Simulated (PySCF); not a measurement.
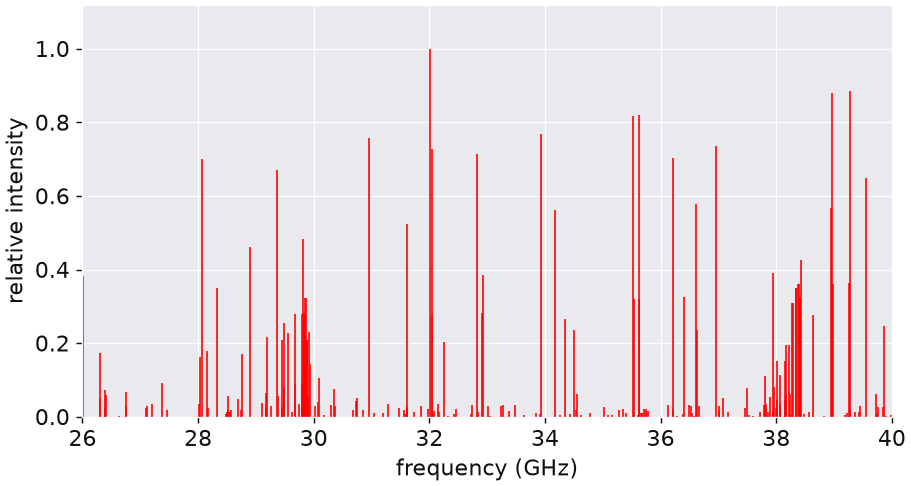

Simulated rotational absorption lines between 26 and 40 GHz at 5 K: rigid rotor with the equilibrium constants and dipole of one optimised conformer (PBE0-D3(BJ)/def2-SVP, PySCF), commonest isotopes; no centrifugal distortion, hyperfine structure, internal rotation or nuclear-spin weights; lines within 1 MHz of each other are summed.

### Which molecule gives this spectrum?
A. C₄H₇As, SMILES C#CC[AsH]C
B. C₃H₉Al, SMILES CC[CH2][AlH2], singlet
C. C₃H₁₀Si, SMILES CC(C)[SiH3]
D. AlH₂Br, SMILES [AlH2][Br], singlet

Option A. Rotational constants A, B, C = 6.050, 1.944, 1.607 GHz, |μa|, |μb|, |μc| = 0.08, 0.42, 0.26 D.

Caveats: coarse grid, loose stop and no frequency check, small forces are noise and the end may be a saddle.

Timing: 4 timed runs behind this (PBE0-D3(BJ)/def2-SVP geometry optimisation; inputs of 4 to 14 atoms) took 5.9 to 27 s of wall time each, on one thread of Arm Neoverse V1 or Arm Neoverse V2. The hosts were shared with other jobs.
